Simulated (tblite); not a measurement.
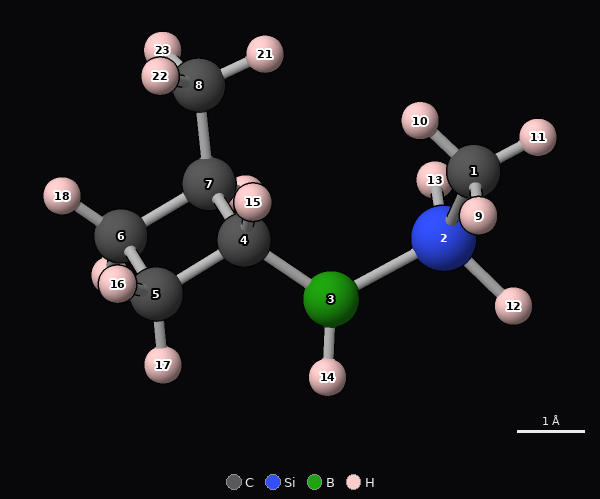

**Figure 1.** The input geometry (ball-and-stick view, seen at a tilt; atoms are numbered from 1 in the order of the input). Bond lengths as drawn: B–C 1.62 Å, B–H 1.17 Å, B–Si 1.94 Å, C–C 1.53 to 1.54 Å, C–H 1.10 to 1.12 Å, C–Si 1.87 Å and H–Si 1.45 to 1.48 Å.

# C$_{6}$H$_{15}$BSi: geometry relaxation (part 1 of 2)

The run: geometry relaxation of C$_{6}$H$_{15}$BSi. Method and program: GFN2-xTB geometry optimisation, gas phase (tblite 0.8.0).

It belongs to a series of runs on one base structure; here: BH inserted into a Si-C bond.

## The program's output
```
step      E/eV     max force
  0    -636.76124    1.984
  1    -636.92026    0.696
  2    -636.99217    0.523
  3    -637.02374    0.429
  4    -637.04803    0.320
  5    -637.06086    0.259
  6    -637.07426    0.321
  7    -637.08398    0.263
  8    -637.08997    0.151
  9    -637.09365    0.143
 10    -637.09716    0.135
 11    -637.10045    0.132
 12    -637.10317    0.118
 13    -637.10515    0.099
 14    -637.10664    0.082
 15    -637.10782    0.082
 16    -637.10871    0.085
 17    -637.10942    0.065
 18    -637.11014    0.060
 19    -637.11092    0.059
 20    -637.11167    0.062
 21    -637.11227    0.057
 22    -637.11273    0.059
 23    -637.11315    0.046
 24    -637.11358    0.048
 25    -637.11399    0.044
 26    -637.11434    0.049
 27    -637.11465    0.043
 28    -637.11498    0.036
 29    -637.11531    0.040
 30    -637.11562    0.047
 31    -637.11591    0.043
 32    -637.11618    0.035
 33    -637.11644    0.032
 34    -637.11664    0.027
 35    -637.11678    0.029
 36    -637.11690    0.025
 37    -637.11704    0.029
 38    -637.11722    0.040
 39    -637.11743    0.041
 40    -637.11761    0.031
 41    -637.11778    0.028
 42    -637.11795    0.032
 43    -637.11816    0.041
 44    -637.11837    0.040
 45    -637.11861    0.037
 46    -637.11889    0.037
 47    -637.11920    0.045
 48    -637.11951    0.041
 49    -637.11976    0.038
 50    -637.12000    0.036
 51    -637.12032    0.041
 52    -637.12075    0.060
 53    -637.12123    0.060
 54    -637.12168    0.042
 55    -637.12209    0.046
 56    -637.12255    0.052
 57    -637.12305    0.054
 58    -637.12352    0.050
 59    -637.12392    0.036
 60    -637.12432    0.055
 61    -637.12473    0.054
 62    -637.12507    0.032
 63    -637.12528    0.029
 64    -637.12543    0.028
 65    -637.12562    0.042
 66    -637.12585    0.046
 67    -637.12611    0.041
 68    -637.12639    0.035
 69    -637.12675    0.044
 70    -637.12733    0.063
 71    -637.12819    0.072
 72    -637.12922    0.065
 73    -637.13012    0.061
 74    -637.13073    0.082
 75    -637.13142    0.099
 76    -637.13232    0.089
 77    -637.13475    0.073
 78    -637.13544    0.049
 79    -637.13625    0.052
 80    -637.13710    0.056
 81    -637.13791    0.055
 82    -637.13910    0.065
 83    -637.14000    0.059
 84    -637.14058    0.053
 85    -637.14099    0.042
 86    -637.14144    0.067
 87    -637.14194    0.066
 88    -637.14245    0.056
 89    -637.14283    0.030
 90    -637.14295    0.024
 91    -637.14309    0.023
 92    -637.14323    0.031
 93    -637.14336    0.031
 94    -637.14349    0.031
 95    -637.14362    0.032
 96    -637.14378    0.036
 97    -637.14402    0.049
 98    -637.14431    0.052
 99    -637.14461    0.041
100    -637.14482    0.028
101    -637.14497    0.024
102    -637.14512    0.035
103    -637.14530    0.040
104    -637.14551    0.037
105    -637.14571    0.035
106    -637.14584    0.031
107    -637.14593    0.021
108    -637.14601    0.020
109    -637.14612    0.027
110    -637.14625    0.028
111    -637.14637    0.023
112    -637.14646    0.020
113    -637.14651    0.019
114    -637.14657    0.023
115    -637.14664    0.028
116    -637.14670    0.026
117    -637.14675    0.017
118    -637.14678    0.015
119    -637.14681    0.013
120    -637.14684    0.014
121    -637.14686    0.012
122    -637.14687    0.008
```

## Trajectory as extended XYZ (Å, eV, eV/Å), 10 of the 123 frames kept, from step=0 to step=122
```
23
Properties=species:S:1:pos:R:3:forces:R:3 step=0 energy=-636.76124
C     3.0066    0.9906   -0.5447    0.1120   1.0090   0.0710
Si    2.3056   -0.7181   -0.8090   -0.2980  -1.0010   0.3940
B     0.9516   -1.0739    0.5356   -0.5240   0.7250   0.1400
C    -0.3157   -0.0768    0.6452    1.4080  -0.8730   1.0910
C    -1.4218   -0.5807    1.5944   -0.4540   0.4450   0.5240
C    -2.3965   -0.6403    0.4099   -0.2980  -0.2910   0.1740
C    -1.2840   -0.1657   -0.5345   -0.4280   0.4410  -0.5140
C    -1.5635    1.1927   -1.1766   -0.0870   0.0060  -0.4020
H     3.4400    1.0665    0.4741   -0.2140   0.1840  -0.7660
H     2.1783    1.7367   -0.6488    0.9300  -0.4590   0.1310
H     3.7810    1.1906   -1.3024   -0.3290   0.2130   0.5320
H     3.3845   -1.7172   -0.6691    0.1540   0.1020  -0.3010
H     1.7075   -0.8080   -2.1295    0.0880  -0.0140  -0.5460
H     1.0762   -1.9830    1.2695   -0.2340   0.1000   0.0370
H    -0.0044    0.9630    0.9034   -0.1840  -0.6340  -0.3760
H    -1.7179    0.1905    2.3472    0.2260  -0.9060  -0.2580
H    -1.2417   -1.5793    2.0372   -0.0450   0.7970   0.0590
H    -3.2352    0.0733    0.5227    0.2720  -0.6400  -0.2880
H    -2.7214   -1.6753    0.1974   -0.2510   0.6700   0.0680
H    -1.0205   -0.9454   -1.2787   -0.0390   0.6080   0.1810
H    -0.6656    1.5458   -1.7116   -0.4240  -0.0740   0.2190
H    -1.8570    1.9500   -0.4199    0.2430  -0.5580  -0.4310
H    -2.3909    1.0909   -1.9011    0.3740   0.1510   0.2610
23
Properties=species:S:1:pos:R:3:forces:R:3 step=14 energy=-637.10664
C     3.0178    1.0004   -0.5617   -0.0050   0.0100   0.0050
Si    2.2967   -0.7522   -0.8068    0.0030  -0.0490  -0.0060
B     0.9321   -1.0818    0.5651    0.0430   0.0370   0.0160
C    -0.3119   -0.1369    0.6991    0.0390  -0.0180   0.0340
C    -1.4678   -0.5721    1.6257   -0.0120  -0.0050   0.0440
C    -2.4136   -0.6438    0.4216   -0.0370  -0.0020   0.0310
C    -1.2932   -0.1572   -0.5117   -0.0590   0.0100  -0.0560
C    -1.5527    1.1815   -1.1774    0.0050   0.0470  -0.0360
H     3.4536    1.0998    0.4303   -0.0050   0.0310  -0.0410
H     2.2378    1.7527   -0.6568    0.0510  -0.0090   0.0070
H     3.7916    1.2319   -1.2879   -0.0310  -0.0220   0.0220
H     3.4446   -1.6826   -0.8069    0.0120   0.0280   0.0120
H     1.8106   -0.8195   -2.1995   -0.0260   0.0340  -0.0280
H     1.0163   -1.9708    1.3293    0.0480  -0.0190  -0.0250
H     0.0040    0.8919    0.8950    0.0050   0.0060   0.0310
H    -1.7513    0.1543    2.3849   -0.0180   0.0530  -0.0260
H    -1.2970   -1.5267    2.1179   -0.0290  -0.0410   0.0220
H    -3.2623    0.0346    0.4751   -0.0370   0.0060  -0.0030
H    -2.7783   -1.6454    0.2021   -0.0100   0.0010  -0.0160
H    -1.0170   -0.8848   -1.2766    0.0040  -0.0520  -0.0250
H    -0.6672    1.5291   -1.7054    0.0410  -0.0150   0.0050
H    -1.8349    1.9349   -0.4440    0.0090  -0.0250   0.0210
H    -2.3626    1.0898   -1.9006    0.0080  -0.0050   0.0140
23
Properties=species:S:1:pos:R:3:forces:R:3 step=27 energy=-637.11465
C     3.0225    1.0054   -0.5698   -0.0010   0.0060  -0.0030
Si    2.2927   -0.7424   -0.8137   -0.0210   0.0060  -0.0180
B     0.9391   -1.0879    0.5659   -0.0070   0.0150   0.0400
C    -0.3212   -0.1635    0.7080   -0.0190   0.0100  -0.0060
C    -1.4909   -0.5738    1.6330   -0.0100  -0.0140  -0.0140
C    -2.4316   -0.6439    0.4230    0.0010   0.0070  -0.0230
C    -1.3018   -0.1695   -0.5082    0.0220  -0.0140   0.0120
C    -1.5331    1.1759   -1.1729    0.0130  -0.0290   0.0100
H     3.4646    1.1121    0.4168    0.0080   0.0090   0.0130
H     2.2529    1.7649   -0.6685   -0.0050   0.0310  -0.0030
H     3.7944    1.2196   -1.3009    0.0100   0.0120  -0.0130
H     3.4557   -1.6519   -0.8206   -0.0010  -0.0220  -0.0040
H     1.8013   -0.7858   -2.2070   -0.0150   0.0020  -0.0040
H     1.0659   -1.9750    1.3255   -0.0170  -0.0110   0.0180
H    -0.0038    0.8642    0.9128    0.0200   0.0010  -0.0090
H    -1.7691    0.1804    2.3682    0.0040  -0.0030  -0.0160
H    -1.3488   -1.5204    2.1505    0.0070  -0.0180  -0.0090
H    -3.2815    0.0349    0.4677    0.0000   0.0110   0.0050
H    -2.7984   -1.6436    0.1971    0.0050  -0.0020   0.0210
H    -1.0316   -0.9057   -1.2693   -0.0140   0.0050  -0.0040
H    -0.6354    1.5085   -1.6910    0.0110  -0.0110   0.0170
H    -1.8084    1.9261   -0.4334    0.0080  -0.0050  -0.0160
H    -2.3385    1.0984   -1.9021    0.0030   0.0150   0.0060
23
Properties=species:S:1:pos:R:3:forces:R:3 step=41 energy=-637.11778
C     3.0215    1.0224   -0.5784    0.0010  -0.0110   0.0000
Si    2.2760   -0.7249   -0.8091    0.0080   0.0150   0.0010
B     0.9394   -1.0898    0.5836    0.0240   0.0040   0.0140
C    -0.3281   -0.1777    0.7114    0.0070  -0.0050   0.0120
C    -1.5025   -0.5807    1.6322    0.0070  -0.0020  -0.0010
C    -2.4399   -0.6438    0.4193   -0.0080  -0.0080   0.0180
C    -1.3012   -0.1861   -0.5087   -0.0040  -0.0030   0.0150
C    -1.5042    1.1632   -1.1707    0.0030   0.0010  -0.0080
H     3.4718    1.1322    0.4050    0.0020  -0.0070  -0.0060
H     2.2643    1.7959   -0.6774   -0.0060  -0.0250  -0.0050
H     3.7922    1.2218   -1.3162   -0.0070   0.0020   0.0060
H     3.4289   -1.6488   -0.8443   -0.0030   0.0130  -0.0030
H     1.7569   -0.7589   -2.1924   -0.0130   0.0060  -0.0110
H     1.0727   -1.9706    1.3498    0.0010  -0.0050   0.0040
H    -0.0070    0.8504    0.9107   -0.0120   0.0030   0.0010
H    -1.7745    0.1769    2.3661   -0.0100  -0.0210   0.0010
H    -1.3663   -1.5301    2.1474   -0.0060   0.0080  -0.0050
H    -3.2843    0.0421    0.4607    0.0090   0.0210  -0.0060
H    -2.8159   -1.6413    0.2011   -0.0010  -0.0120  -0.0080
H    -1.0389   -0.9274   -1.2676    0.0070   0.0070   0.0080
H    -0.5927    1.4790   -1.6739    0.0160   0.0070  -0.0040
H    -1.7712    1.9127   -0.4279   -0.0030   0.0160  -0.0190
H    -2.3018    1.1103   -1.9096   -0.0110  -0.0030  -0.0050
23
Properties=species:S:1:pos:R:3:forces:R:3 step=54 energy=-637.12168
C     3.0120    1.0302   -0.5935   -0.0030   0.0170   0.0140
Si    2.2479   -0.7092   -0.8050   -0.0190   0.0250  -0.0220
B     0.9506   -1.0747    0.6250    0.0040   0.0290   0.0220
C    -0.3323   -0.1804    0.7448   -0.0200  -0.0170  -0.0070
C    -1.5185   -0.6091    1.6400   -0.0090  -0.0030  -0.0030
C    -2.4444   -0.6326    0.4171    0.0090   0.0100  -0.0180
C    -1.2836   -0.1942   -0.4930    0.0120   0.0140  -0.0080
C    -1.4496    1.1444   -1.1863   -0.0060   0.0170  -0.0200
H     3.4765    1.1467    0.3814    0.0130  -0.0140   0.0230
H     2.2520    1.8007   -0.6845   -0.0110   0.0190  -0.0050
H     3.7718    1.2279   -1.3427   -0.0120  -0.0110  -0.0110
H     3.3941   -1.6328   -0.9201   -0.0150  -0.0130   0.0060
H     1.6493   -0.7023   -2.1579    0.0190  -0.0230  -0.0170
H     1.0995   -1.9452    1.4004    0.0080   0.0070  -0.0030
H    -0.0396    0.8547    0.9558    0.0040  -0.0420   0.0030
H    -1.8027    0.1196    2.3974    0.0190  -0.0080   0.0190
H    -1.3893   -1.5775    2.1200    0.0040   0.0020   0.0050
H    -3.2642    0.0829    0.4575    0.0090  -0.0010   0.0040
H    -2.8503   -1.6153    0.1827   -0.0040   0.0150  -0.0110
H    -1.0138   -0.9472   -1.2374    0.0060  -0.0210   0.0320
H    -0.5207    1.4307   -1.6752    0.0200   0.0110   0.0010
H    -1.7208    1.9190   -0.4718    0.0010   0.0040   0.0130
H    -2.2288    1.0906   -1.9438   -0.0300  -0.0180  -0.0180
```

Run time: the GFN2-xTB geometry optimisation behind this (23 atoms in its input) took 1.7 s (wall time) on one thread of Arm Neoverse N1, with a peak memory of 0.18 GiB. The host was shared with other jobs.
